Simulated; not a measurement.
**Single-point calculation, with input and output: GeSi**

- system: GeSi (slab, 4 atoms in the cell)
- method: DFT, PBE, dispersion d3bj, plane waves, norm-conserving potentials, spin-orbit coupling

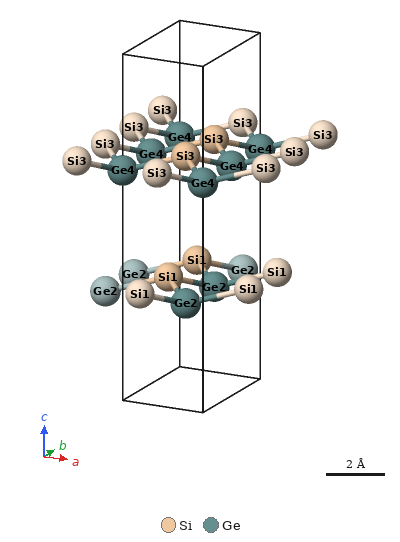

Figure 1. The structure (ball-and-stick view of the 1 × 2 repeat of the cell, with the vacuum cut short, seen slightly off an axis; neighbours outside the cell are drawn fainter; atoms are numbered from 1 in the order of the input). Near neighbours in the crystal (not all of them lie inside the picture): Si has 3 Ge at 2.34 Å; Ge has 3 Si at 2.34 Å.

## What the run reported

- outcome: refused by the program
- hardware: 1 thread of Arm Neoverse V1, 24 GiB of memory available, shared host

## What went wrong

Settings chosen away from the usual ones: hamiltonian.pseudopotentials set to {"kind": "paw_fr"}; magnetization set to {"noncollinear": true, "spin_orbit": true}; hamiltonian.pseudopotentials set to {"kind": "nc"} (from {"kind": "paw_fr"}); basis.ecutwfc removed. The program refused the input: “inconsistent input (magnetization.spin_orbit, hamiltonian.pseudopotentials.kind): true requires a fully-relativistic hamiltonian.pseudopotentials.kind (nc_fr or paw_fr), or kind: all_electron without datasets and paw, which then solves Dirac's equation on LAPW …”

## Input file
```yaml
crystal:
  lattice:
    - [3.9206516688, 0.0, 0.0]
    - [-1.9603258344, 3.3953839446, 0.0]
    - [0.0, 0.0, 18.6760188852]
  atoms:
    - { symbol: Si, position: [0.3333333333, 0.6666666667, 0.2724354411] }
    - { symbol: Ge, position: [0.6666666667, 0.3333333333, 0.2409507094] }
    - { symbol: Si, position: [0.6666666667, 1.3333333333, 0.5180985811] }
    - { symbol: Ge, position: [1.0, 1.0, 0.4866138495] }
kpoints:
  mp_grid: { grid: [9, 9, 1] }
hamiltonian:
  xc: pbe
  pseudopotentials: { kind: nc }
  dispersion: d3bj
scf:
  occupations: { method: gaussian, width: 0.1 }
output:
  forces: true
  eigenvalues: true
efield:
  axis: 3
  dipole_correction: true
  ramp_width: 0.04
magnetization:
  noncollinear: true
  spin_orbit: true
```

Launched with:
```bash
dft run input.yaml --threads 1 --pin off --max-ram 3072MiB --backend cpu --events-out ev --progress --plain --runs-dir out
```

## Log
```
Error: inconsistent input (magnetization.spin_orbit, hamiltonian.pseudopotentials.kind): true requires a fully-relativistic hamiltonian.pseudopotentials.kind (nc_fr or paw_fr), or kind: all_electron without datasets and paw, which then solves Dirac's equation on LAPW. paw_fr resolves this project's PAW files (source: dft) by j as it reads them
```

The run behind this (4 atoms in its input) lasted 0.03 s of wall time on one thread of Arm Neoverse V1. The machine was shared, so the time is rough. The program was a development build.
